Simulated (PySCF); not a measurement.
**NMR shielding calculation, with input and output: GePH3F (charge −1)**

- system: GePH3F, charge −1
- method: GIAO PBE0/pcSseg-2 NMR shielding, non-relativistic, gas phase (PySCF 2.14.0)

The geometry comes from this level: GFN2-xTB, coordinate held. Figures and captions count atoms from 1; the log counts them from 0 in places.

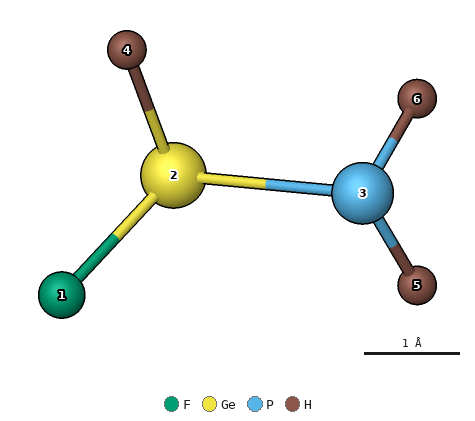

The structure (ball-and-stick view, seen on its broad side; atoms are numbered from 1 in the order of the input). Sticks mark near contacts.

Input:
```
{"job": {"kind": "nmr", "xc": "PBE0", "basis": "pcSseg-2", "every": 1, "pop": false}, "charge": -1, "multiplicity": 1}
F      1.904645     0.038475    -1.469386
Ge     1.040198    -0.523272     0.169817
P     -1.184970     0.394184    -0.147382
H      1.452266     0.928640     1.009580
H     -1.682426    -0.771014    -0.707851
H     -1.507369    -0.062024     1.117949
```

The first line tells a small driver script what to run in PySCF; the rest is the geometry in Å.

Run on 1 CPU thread, shared host.

Launched with:
```bash
OMP_NUM_THREADS=1 python <driver script> task.json out
```

Log:
```
coarse grid: 26544 points
cycle   1  E = -2519.5585509588  dE = -9.055e-01  |g| = 1.175e+00  |ddm| = 1.793e+00
cycle   2  E = -2519.1724595219  dE =  3.861e-01  |g| = 1.942e+00  |ddm| = 1.342e+00
cycle   3  E = -2519.6667303675  dE = -4.943e-01  |g| = 3.627e-01  |ddm| = 1.012e+00
cycle   4  E = -2519.6866662876  dE = -1.994e-02  |g| = 1.011e-01  |ddm| = 1.998e-01
cycle   5  E = -2519.6875150078  dE = -8.487e-04  |g| = 1.979e-02  |ddm| = 6.084e-02
cycle   6  E = -2519.6875777618  dE = -6.275e-05  |g| = 5.927e-03  |ddm| = 2.686e-02
cycle   7  E = -2519.6875870733  dE = -9.312e-06  |g| = 9.970e-04  |ddm| = 7.176e-03
final grid: 52688 points
cycle   8  E = -2519.6876407162  dE = -9.097e-09  |g| = 1.518e-03  |ddm| = 1.729e-03
cycle   9  E = -2519.6876399811  dE =  7.351e-07  |g| = 2.667e-03  |ddm| = 1.909e-03
cycle  10  E = -2519.6876410861  dE = -1.105e-06  |g| = 1.675e-04  |ddm| = 1.137e-03
cycle  11  E = -2519.6876410905  dE = -4.417e-09  |g| = 2.360e-05  |ddm| = 1.166e-04
cycle  12  E = -2519.6876410906  dE = -6.139e-11  |g| = 5.592e-06  |ddm| = 1.688e-05
```

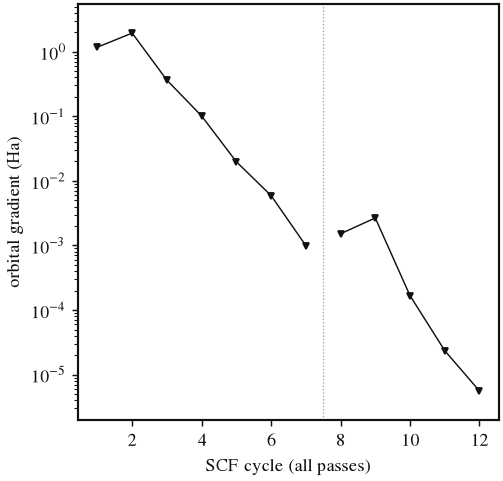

Convergence of the self-consistent field: orbital gradient against the SCF cycle. The dotted line marks the change from a coarse to the final integration grid. The first 7 cycles use a coarse grid, the final grid takes over at cycle 8, and the field converges after 12 cycles in all.

```
converged SCF energy = -2519.6876410906

GIAO shielding tensors (ppm)
atom      isotropic    diamagn.    paramagn.     s11        s22        s33       span
  0 F      419.401     475.178     -55.777    338.244    411.986    507.975    169.731
  1 Ge    1204.662    2753.996   -1549.334    735.513   1270.770   1607.702    872.189
  2 P      532.198     966.028    -433.830    389.633    599.124    607.838    218.205
  3 H       23.906      28.011      -4.106     19.719     22.995     29.003      9.284
  4 H       30.775      31.037      -0.263     27.094     28.805     36.426      9.333
  5 H       31.670      30.974       0.696     28.195     29.270     37.544      9.349
```

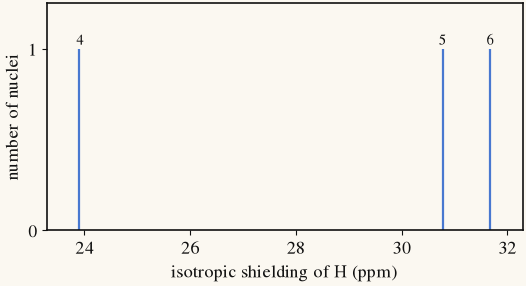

Isotropic shieldings of the hydrogen nuclei in this fixed geometry, labelled by atom number; shielding grows to the right, so chemical shift grows to the left. The least shielded is H4 (23.9 ppm), the most shielded H6 (31.7 ppm).

Key numbers:

| quantity | value |
| --- | --- |
| outcome | converged |
| total energy | −2519.687641 hartree |
| HOMO | −0.83 eV |
| LUMO | 4.58 eV |
| isotropic shielding, F | 419.4 ppm |
| isotropic shielding, Ge | 1204.7 ppm |
| isotropic shielding, P | 532.2 ppm |
| isotropic shielding, H | 23.9 to 31.7 ppm |
| wall time | 5.5 s |
| peak memory | 0.8 GiB |

Remarks:

Spin–orbit coupling is left out, which matters for the heavy atoms.

Hardware: one thread of AMD EPYC 9R45. The machine was shared with other jobs.
